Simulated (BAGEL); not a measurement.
**NH2 (SMILES [NH2]): MRCI(7,6)/6-31G(d) (density fitting with qzvpp-jkfit, spherical functions)**

Aim: the vertical doublet–quartet gap of NH2 at MRCI(7,6)/6-31G* (density fitting with qzvpp-jkfit, spherical functions), from 2 runs. 

The calculation is run with BAGEL 1.2.2.

1 further run of the same task is left out (set aside as unsound or not needed).

## (1) Starting point

NH2 has 3 atoms, charge 0, and is taken as a doublet. As SMILES, `[NH2]`. The coordinates come from a GFN2-xTB relaxation.

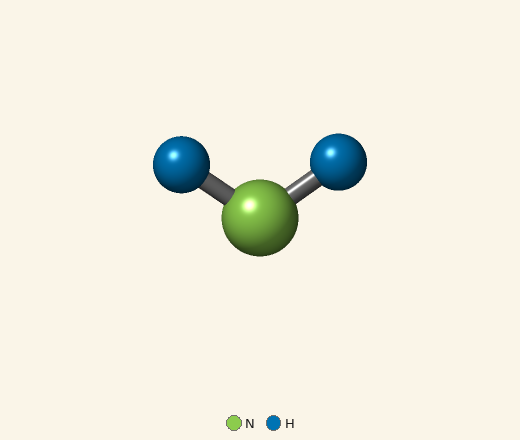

Viewed from a chosen angle; nitrogen green, hydrogen blue.

## (2) The energy at MRCI(7,6)/6-31G(d) (density fitting with qzvpp-jkfit, spherical functions)

Contents of job.json:

```json
{ "bagel" : [

{
  "title" : "molecule",
  "basis" : "6-31gs.json",
  "df_basis" : "qzvpp-jkfit",
  "angstrom" : true,
  "geometry" : [
    { "atom" : "N", "xyz" : [    0.307180,   -0.182210,    0.151440 ] },
    { "atom" : "H", "xyz" : [    0.155580,    0.820260,    0.174790 ] },
    { "atom" : "H", "xyz" : [   -0.462760,   -0.638040,   -0.326220 ] }
  ]
},
{
  "title" : "hf",
  "charge" : 1
},
{
  "title" : "casscf",
  "nstate" : 1,
  "nact" : 6,
  "nclosed" : 1,
  "nspin" : 1,
  "maxiter" : 200,
  "natocc" : true
},
{
  "title" : "print",
  "file" : "orbitals.molden",
  "orbitals" : true
},
{
  "title" : "smith",
  "method" : "mrci",
  "ncore" : 1
}

]}
```

The basis set 6-31G* is read from a file made from the Basis Set Exchange's data (not shown).

On the command line:

```sh
$ BAGEL_NUM_THREADS=1 BAGEL job.json > job.out
```

The program printed:

```text
* using 1 threads per process

  ===============================================================
  ===============================================================

  *** Geometry ***

  { "atom" : "N", "xyz" : [      0.580486,     -0.344327,      0.286180 ] },
  { "atom" : "H", "xyz" : [      0.294004,      1.550067,      0.330305 ] },
  { "atom" : "H", "xyz" : [     -0.874490,     -1.205721,     -0.616466 ] },

  Number of auxiliary basis functions:      113

  Since a DF basis is specified, we compute 2- and 3-index integrals:
    o Being stored without compression. Storage requirement is 0.000 GB

  Number of basis functions:       18
  Number of electrons      :        9

    * METHOD: MOLECULE                             0.01

  *** RHF ***

  === Nuclear Repulsion ===
     7.6232486403

      * DIIS with orbital gradients will be used.

  === RHF iteration (6-31gs.json) ===
      0        -55.09772620          0.03005053           0.00
      1        -55.12495133          0.00625363           0.00
      2        -55.12621721          0.00147943           0.00
      3        -55.12631670          0.00030309           0.00
      4        -55.12632280          0.00007377           0.00
      5        -55.12632326          0.00000932           0.00
      6        -55.12632327          0.00000070           0.00
      7        -55.12632327          0.00000017           0.00
      8        -55.12632327          0.00000001           0.00
      9        -55.12632327          0.00000000           0.00
    * SCF iteration converged.

    * Permanent dipole moment:
           (    0.672729,    -0.399060,     0.331648) a.u.

    * METHOD: HF                                   0.02

  ---------------------------
      CASSCF calculation
  ---------------------------

    * nstate   :      1
    * nclosed  :      1
    * nact     :      6
    * nvirt    :     11
  === CASSCF iteration (6-31gs.json) ===

    * Using the second-order algorithm

      0  0       -55.54464486     5.16e-02      0.00

      1  0       -55.59253674     6.62e-03      0.01

      2  0       -55.59959238     2.64e-03      0.01

      3  0       -55.59979240     9.20e-04      0.01

      4  0       -55.59980531     3.17e-04      0.01

      5  0       -55.59980668     1.11e-04      0.01

      6  0       -55.59980685     3.87e-05      0.01

      7  0       -55.59980687     1.37e-05      0.01

      8  0       -55.59980687     4.85e-06      0.01

      9  0       -55.59980687     1.73e-06      0.01

     10  0       -55.59980687     6.24e-07      0.01

     11  0       -55.59980687     2.26e-07      0.01

     12  0       -55.59980687     8.26e-08      0.01

     13  0       -55.59980687     3.03e-08      0.01

     14  0       -55.59980687     1.12e-08      0.01

     15  0       -55.59980687     4.15e-09      0.00

    * Second-order optimization converged. *

     guess   0:   closed 111...               open ...1..

  === FCI iteration ===

      0  0       -55.55135971     1.82e-02      0.00
      1  0       -55.59756826     4.10e-03      0.00
      2  0       -55.59972630     7.30e-04      0.00
      3  0       -55.59980261     1.59e-04      0.00
      4  0       -55.59980652     4.61e-05      0.00
      5  0       -55.59980686     9.94e-06      0.00
      6  0       -55.59980687     1.69e-06      0.00
      7  0       -55.59980687     3.33e-07      0.00
      8  0       -55.59980687     7.54e-08      0.00
      9  0       -55.59980687     1.65e-08      0.00
     10  0       -55.59980687     3.55e-09      0.00
     11  0       -55.59980687     4.96e-10      0.00
     12  0 *     -55.59980687     9.61e-11      0.00

     * ci vector, state   0, <S^2> = 0.7500
       222a..     0.9873767126
       22.a.2     0.0717447536
       2.2a2.     0.0691825238
       2ababa    -0.0529346606
       2baaab    -0.0527967364

    * METHOD: CASSCF                               0.09

    * METHOD: PRINT                                0.00

  === SMITH program ===

    * freezing 1 orbital
    * XMS rotation is only appropriate for CASPT2, and will not be used with mrci

    * Approximate memory requirement for SMITH calulation per MPI process:
      o Storage requirement for T-amplitude, lambda, and residual is 0.00 GB
      o Storage requirement for MO integrals is 0.00 GB
    * Calculating and saving rdm4

    * Zeroth order energy : state  0       -4.5528462018

      ---- iteration ----

        0   0   -55.70211582     0.01934808      0.84
        1   0   -55.70451711     0.00371279      0.80
        2   0   -55.70461039     0.00065932      0.81
        3   0   -55.70461437     0.00016081      0.81
        4   0   -55.70461457     0.00003640      0.82
        5   0   -55.70461458     0.00000758      0.82
        6   0   -55.70461458     0.00000157      0.83
        7   0   -55.70461458     0.00000037      0.82

      -------------------

        0   0   -55.70809027     0.00000000      0.00

    * METHOD: SMITH                                6.67

  ===============================================================
```

Run time: 7.2 s. Hardware: 1 thread of Arm Neoverse V2, shared host; peak memory 0.1 GiB.

## (3) The quartet, same level

Contents of input.json:

```json
{ "bagel": [

{
  "title": "molecule",
  "basis": "6-31gs.json",
  "df_basis": "qzvpp-jkfit",
  "angstrom": true,
  "geometry": [
    { "atom": "N", "xyz": [       0.307180,      -0.182210,       0.151440 ] },
    { "atom": "H", "xyz": [       0.155580,       0.820260,       0.174790 ] },
    { "atom": "H", "xyz": [      -0.462760,      -0.638040,      -0.326220 ] }
  ]
},

{ "title": "hf", "charge": 1 },

{ "title": "casscf", "nstate": 1, "nact": 6, "nclosed": 1, "nspin": 3, "maxiter": 200, "natocc": true },

{ "title": "print", "file": "orbitals.molden", "orbitals": true },

{ "title": "smith", "method": "mrci", "ncore": 1 }

]}
```

The basis set 6-31G* is read from a file made from the Basis Set Exchange's data (not shown).

On the command line:

```sh
$ BAGEL_NUM_THREADS=1 BAGEL input.json > input.out
```

The program printed:

```text
* using 1 threads per process

  ===============================================================
  ===============================================================

  *** Geometry ***

  { "atom" : "N", "xyz" : [      0.580486,     -0.344327,      0.286180 ] },
  { "atom" : "H", "xyz" : [      0.294004,      1.550067,      0.330305 ] },
  { "atom" : "H", "xyz" : [     -0.874490,     -1.205721,     -0.616466 ] },

  Number of auxiliary basis functions:      113

  Since a DF basis is specified, we compute 2- and 3-index integrals:
    o Being stored without compression. Storage requirement is 0.000 GB

  Number of basis functions:       18
  Number of electrons      :        9

    * METHOD: MOLECULE                             0.01

  *** RHF ***

  === Nuclear Repulsion ===
     7.6232486403

      * DIIS with orbital gradients will be used.

  === RHF iteration (6-31gs.json) ===
      0        -55.09772620          0.03005053           0.00
      1        -55.12495133          0.00625363           0.00
      2        -55.12621721          0.00147943           0.00
      3        -55.12631670          0.00030309           0.00
      4        -55.12632280          0.00007377           0.00
      5        -55.12632326          0.00000932           0.00
      6        -55.12632327          0.00000070           0.00
      7        -55.12632327          0.00000017           0.00
      8        -55.12632327          0.00000001           0.00
      9        -55.12632327          0.00000000           0.00
    * SCF iteration converged.

    * Permanent dipole moment:
           (    0.672729,    -0.399060,     0.331648) a.u.

    * METHOD: HF                                   0.02

  ---------------------------
      CASSCF calculation
  ---------------------------

    * nstate   :      1
    * nclosed  :      1
    * nact     :      6
    * nvirt    :     11
  === CASSCF iteration (6-31gs.json) ===

    * Using the second-order algorithm

      0  0       -55.25094259     5.00e-02      0.00

      1  0       -55.28883285     8.28e-03      0.01

      2  0       -55.29313555     1.31e-03      0.01

[... 329 lines of this table left out ...]

    168  0       -55.29345462     9.80e-09      0.00

    * Second-order optimization converged. *

     guess   0:   closed 11....               open ..111.

  === FCI iteration ===

      0  0       -55.27125187     2.06e-02      0.00
      1  0       -55.29284029     3.27e-03      0.00
      2  0       -55.29341769     7.02e-04      0.00
      3  0       -55.29345224     1.67e-04      0.00
      4  0       -55.29345438     5.07e-05      0.00
      5  0       -55.29345459     1.71e-05      0.00
[... 8 lines of this table left out ...]
     14  0       -55.29345462     1.60e-10      0.00
     15  0 *     -55.29345462     2.45e-11      0.00

     * ci vector, state   0, <S^2> = 3.7500
       22aaa.    -0.9925948020
       2.aaa2    -0.0804717496

    * METHOD: CASSCF                               0.94

    * METHOD: PRINT                                0.00

  === SMITH program ===

    * freezing 1 orbital
    * XMS rotation is only appropriate for CASPT2, and will not be used with mrci

    * Approximate memory requirement for SMITH calulation per MPI process:
      o Storage requirement for T-amplitude, lambda, and residual is 0.00 GB
      o Storage requirement for MO integrals is 0.00 GB
    * Calculating and saving rdm4

    * Zeroth order energy : state  0       -4.3080715723

      ---- iteration ----

        0   0   -55.39764061     0.01620254      0.86
        1   0   -55.39981724     0.00311720      0.84
        2   0   -55.39990475     0.00067197      0.84
        3   0   -55.39990953     0.00017069      0.86
        4   0   -55.39990983     0.00003983      0.87
        5   0   -55.39990985     0.00001000      0.86
        6   0   -55.39990985     0.00000260      0.86
        7   0   -55.39990985     0.00000067      0.87

      -------------------

        0   0   -55.40383134     0.00000000      0.00

    * METHOD: SMITH                                6.95

  ===============================================================
```

Wall time 8.1 s (1 thread of Arm Neoverse V2, shared host); peak memory 0.1 GiB.

## (4) What came out

Level: MRCI(7,6)/6-31G* (density fitting with qzvpp-jkfit, spherical functions), 1 core orbital frozen.

```
                                        quantity         value
                           doublet: total energy  -55.70461 Eh
                           quartet: total energy  -55.39991 Eh
vertical energy of the quartet above the doublet      8.291 eV
```

In words: At this shape the quartet lies 8.29 eV (800 kJ/mol) above the doublet. With the Davidson correction the energy (doublet) is -55.70809 Eh. With the Davidson correction the energy (quartet) is -55.40383 Eh.
